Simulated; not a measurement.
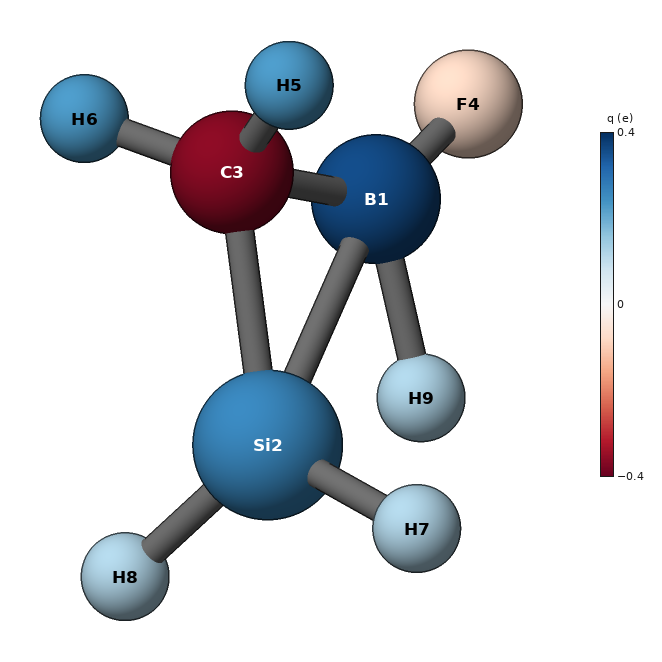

Atoms are coloured by their Mulliken charges. The species has charge +1 and is a spin singlet. The geometry was computed by an optimisation with PBE0-D4/def2-TZVP. No frequency run is at hand to confirm it as a minimum. Level of theory: RKS PBE0-D4/def2-TZVP.

List the Mulliken charges.

```tsv
atom	value (e)
B1	0.36
Si2	0.26
C3	−0.36
F4	−0.08
H5	0.23
H6	0.23
H7	0.12
H8	0.12
H9	0.12
```

Mulliken values depend strongly on the basis set and can even reverse the polarity of a bond.

The PBE0-D4/def2-TZVP run behind this (9 atoms in its input) needed 85 s of wall time on 2 threads of AMD EPYC 7571. The host was shared, so the time is rough. The program was a development build.
